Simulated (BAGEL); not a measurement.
# C4H8O2 (2-methyl-1,3-dioxolane): HF/STO-3G (density fitting with cc-pvqz-jkfit)

Aim: the vertical singlet–triplet gap of C4H8O2 (2-methyl-1,3-dioxolane) at HF/STO-3G (density fitting with cc-pvqz-jkfit), from 2 runs. 

Program for the calculation: BAGEL 1.2.2.

1 further run of the same task is left out (set aside as unsound or not needed). Runs told in other sessions of the task aren't counted.

## (1) The structure to begin with

The species is C4H8O2 (14 atoms), meant as a singlet with charge 0. As SMILES, `CC1OCCO1`. Geometry: relaxed at PBE0-D4/def2-TZVP. This is one conformer, not always the lowest.

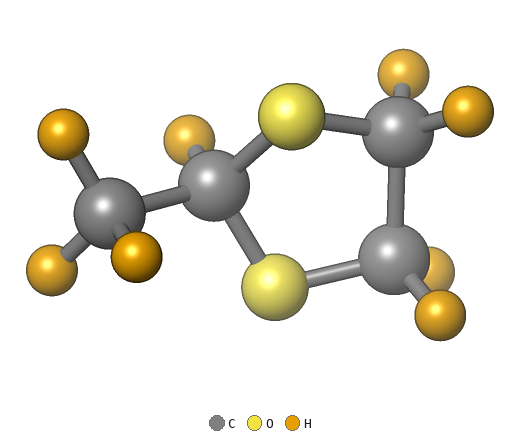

The structure, seen from a chosen angle (carbon grey, oxygen yellow, hydrogen amber).

## (2) A single-point energy at HF/STO-3G (density fitting with cc-pvqz-jkfit)

job.json

```json
{ "bagel": [

{
  "title": "molecule",
  "basis": "sto-3g",
  "df_basis": "cc-pvqz-jkfit",
  "angstrom": true,
  "geometry": [
    { "atom": "C", "xyz": [      -0.003450,      -1.525140,      -1.375460 ] },
    { "atom": "C", "xyz": [      -0.284810,      -0.665480,      -0.180160 ] },
    { "atom": "O", "xyz": [       0.889530,      -0.412070,       0.541000 ] },
    { "atom": "C", "xyz": [       0.591770,       0.740530,       1.295600 ] },
    { "atom": "C", "xyz": [      -0.297700,       1.554300,       0.352640 ] },
    { "atom": "O", "xyz": [      -0.775550,       0.597900,      -0.576540 ] },
    { "atom": "H", "xyz": [       0.375510,      -2.496820,      -1.055720 ] },
    { "atom": "H", "xyz": [       0.738000,      -1.037790,      -2.009810 ] },
    { "atom": "H", "xyz": [      -0.920550,      -1.675350,      -1.946180 ] },
    { "atom": "H", "xyz": [      -1.025480,      -1.140000,       0.489930 ] },
    { "atom": "H", "xyz": [       0.054530,       0.470630,       2.214910 ] },
    { "atom": "H", "xyz": [       1.524720,       1.237490,       1.560580 ] },
    { "atom": "H", "xyz": [       0.264160,       2.320320,      -0.189230 ] },
    { "atom": "H", "xyz": [      -1.130690,       2.031470,       0.878420 ] }
  ]
},

{ "title": "hf" },

{ "title": "print", "file": "orbitals.molden", "orbitals": true }

]}
```

Started as:

```console
$ BAGEL_NUM_THREADS=1 BAGEL job.json > job.out
```

What it wrote:

```text
* using 1 threads per process

  ===============================================================
  ===============================================================

  *** Geometry ***

  { "atom" : "C", "xyz" : [     -0.006520,     -2.882097,     -2.599243 ] },
  { "atom" : "C", "xyz" : [     -0.538213,     -1.257575,     -0.340453 ] },
  { "atom" : "O", "xyz" : [      1.680968,     -0.778699,      1.022342 ] },
  { "atom" : "C", "xyz" : [      1.118283,      1.399399,      2.448329 ] },
  { "atom" : "C", "xyz" : [     -0.562571,      2.937201,      0.666393 ] },
  { "atom" : "O", "xyz" : [     -1.465577,      1.129867,     -1.089503 ] },
  { "atom" : "H", "xyz" : [      0.709611,     -4.718306,     -1.995022 ] },
  { "atom" : "H", "xyz" : [      1.394618,     -1.961139,     -3.797990 ] },
  { "atom" : "H", "xyz" : [     -1.739587,     -3.165953,     -3.677747 ] },
  { "atom" : "H", "xyz" : [     -1.937876,     -2.154288,      0.925834 ] },
  { "atom" : "H", "xyz" : [      0.103047,      0.889362,      4.185573 ] },
  { "atom" : "H", "xyz" : [      2.881303,      2.338517,      2.949069 ] },
  { "atom" : "H", "xyz" : [      0.499190,      4.384769,     -0.357593 ] },
  { "atom" : "H", "xyz" : [     -2.136694,      3.838922,      1.659973 ] },

  Number of auxiliary basis functions:     1044

  Since a DF basis is specified, we compute 2- and 3-index integrals:
    o Being stored without compression. Storage requirement is 0.012 GB

  Number of basis functions:       38
  Number of electrons      :       48

    * METHOD: MOLECULE                             1.38

  *** RHF ***

  === Nuclear Repulsion ===
   264.3014186416

      * DIIS with orbital gradients will be used.

  === RHF iteration (sto-3g) ===
      0       -301.86635925          0.01689282           0.10
      1       -301.98300262          0.00498016           0.10
      2       -301.99279729          0.00089627           0.10
      3       -301.99342042          0.00007847           0.09
      4       -301.99342587          0.00001915           0.10
      5       -301.99342616          0.00000264           0.10
      6       -301.99342616          0.00000056           0.10
      7       -301.99342616          0.00000013           0.09
      8       -301.99342616          0.00000005           0.09
      9       -301.99342616          0.00000002           0.09
     10       -301.99342616          0.00000000           0.09
    * SCF iteration converged.

    * Permanent dipole moment:
           (    0.086052,    -0.133052,    -0.364281) a.u.

    * METHOD: HF                                   1.27

    * METHOD: PRINT                                0.00

  ===============================================================
```

It took 2.8 s on 1 thread of Arm Neoverse V1, shared host; peak memory 0.12 GiB.

## (3) The triplet

calc.json

```json
{ "bagel" : [

{
  "title" : "molecule",
  "basis" : "sto-3g",
  "df_basis" : "cc-pvqz-jkfit",
  "angstrom" : true,
  "geometry" : [
    { "atom" : "C", "xyz" : [      -0.003450,      -1.525140,      -1.375460 ] },
    { "atom" : "C", "xyz" : [      -0.284810,      -0.665480,      -0.180160 ] },
    { "atom" : "O", "xyz" : [       0.889530,      -0.412070,       0.541000 ] },
    { "atom" : "C", "xyz" : [       0.591770,       0.740530,       1.295600 ] },
    { "atom" : "C", "xyz" : [      -0.297700,       1.554300,       0.352640 ] },
    { "atom" : "O", "xyz" : [      -0.775550,       0.597900,      -0.576540 ] },
    { "atom" : "H", "xyz" : [       0.375510,      -2.496820,      -1.055720 ] },
    { "atom" : "H", "xyz" : [       0.738000,      -1.037790,      -2.009810 ] },
    { "atom" : "H", "xyz" : [      -0.920550,      -1.675350,      -1.946180 ] },
    { "atom" : "H", "xyz" : [      -1.025480,      -1.140000,       0.489930 ] },
    { "atom" : "H", "xyz" : [       0.054530,       0.470630,       2.214910 ] },
    { "atom" : "H", "xyz" : [       1.524720,       1.237490,       1.560580 ] },
    { "atom" : "H", "xyz" : [       0.264160,       2.320320,      -0.189230 ] },
    { "atom" : "H", "xyz" : [      -1.130690,       2.031470,       0.878420 ] }
  ]
},

{ "title" : "uhf", "nopen" : 2 },

{ "title" : "print", "file" : "orbitals.molden", "orbitals" : true }

]}
```

Started as:

```console
$ BAGEL_NUM_THREADS=1 BAGEL calc.json > calc.out
```

What it wrote:

```text
* using 1 threads per process

  ===============================================================
  ===============================================================

  *** Geometry ***

  { "atom" : "C", "xyz" : [     -0.006520,     -2.882097,     -2.599243 ] },
  { "atom" : "C", "xyz" : [     -0.538213,     -1.257575,     -0.340453 ] },
  { "atom" : "O", "xyz" : [      1.680968,     -0.778699,      1.022342 ] },
  { "atom" : "C", "xyz" : [      1.118283,      1.399399,      2.448329 ] },
  { "atom" : "C", "xyz" : [     -0.562571,      2.937201,      0.666393 ] },
  { "atom" : "O", "xyz" : [     -1.465577,      1.129867,     -1.089503 ] },
  { "atom" : "H", "xyz" : [      0.709611,     -4.718306,     -1.995022 ] },
  { "atom" : "H", "xyz" : [      1.394618,     -1.961139,     -3.797990 ] },
  { "atom" : "H", "xyz" : [     -1.739587,     -3.165953,     -3.677747 ] },
  { "atom" : "H", "xyz" : [     -1.937876,     -2.154288,      0.925834 ] },
  { "atom" : "H", "xyz" : [      0.103047,      0.889362,      4.185573 ] },
  { "atom" : "H", "xyz" : [      2.881303,      2.338517,      2.949069 ] },
  { "atom" : "H", "xyz" : [      0.499190,      4.384769,     -0.357593 ] },
  { "atom" : "H", "xyz" : [     -2.136694,      3.838922,      1.659973 ] },

  Number of auxiliary basis functions:     1044

  Since a DF basis is specified, we compute 2- and 3-index integrals:
    o Being stored without compression. Storage requirement is 0.012 GB

  Number of basis functions:       38
  Number of electrons      :       48

    * METHOD: MOLECULE                             1.36

  *** Open-shell HF ***

  === Nuclear Repulsion ===
   264.3014186416

      * DIIS with orbital gradients will be used.

  === UHF iteration (sto-3g) ===
      0       -301.38389173          0.03163554           0.19
      1       -301.53360930          0.01356492           0.19
      2       -301.59060933          0.00714332           0.19
      3       -301.61449519          0.00448725           0.19
      4       -301.63112779          0.00238714           0.19
      5       -301.63193256          0.00068937           0.19
      6       -301.63226644          0.00043520           0.19
      7       -301.63246753          0.00024155           0.20
      8       -301.63253288          0.00015284           0.19
      9       -301.63256104          0.00009707           0.19
     10       -301.63257473          0.00005292           0.19
     11       -301.63257877          0.00002452           0.20
     12       -301.63257963          0.00000890           0.20
     13       -301.63257979          0.00000594           0.20
     14       -301.63257987          0.00000470           0.21
     15       -301.63257993          0.00000416           0.23
     16       -301.63258000          0.00000313           0.23
     17       -301.63258007          0.00000141           0.23
     18       -301.63258007          0.00000065           0.23
     19       -301.63258007          0.00000034           0.24
     20       -301.63258007          0.00000018           0.23
     21       -301.63258007          0.00000008           0.23
     22       -301.63258007          0.00000004           0.24
     23       -301.63258007          0.00000002           0.22
     24       -301.63258007          0.00000001           0.22
     25       -301.63258007          0.00000001           0.21
    * SCF iteration converged.

    * S^2 (UHF) is 2.0102

    * Permanent dipole moment:
           (    0.508184,     0.270987,     0.236710) a.u.

    * METHOD: UHF                                  5.61

    * METHOD: PRINT                                0.00

  ===============================================================
```

It took 7.2 s on 1 thread of Arm Neoverse V1, shared host; peak memory 0.12 GiB.

## (4) Summary of results

At HF/STO-3G (density fitting with cc-pvqz-jkfit):

| quantity | value |
| --- | --- |
| singlet: total energy | -301.99343 Eh |
| singlet: dipole moment | 1.01 D |
| singlet: HOMO energy | -8.93 eV |
| singlet: LUMO energy | 13.98 eV |
| singlet: HOMO–LUMO gap | 22.91 eV |
| triplet: total energy | -301.63258 Eh |
| triplet: dipole moment | 1.58 D |
| triplet: ⟨S²⟩ | 2.010 |
| vertical energy of the triplet above the singlet | 9.819 eV |

What this shows: At this shape the triplet lies 9.82 eV (226 kcal/mol) above the singlet. In a minimal basis such a difference can be off by several eV, whatever the method.
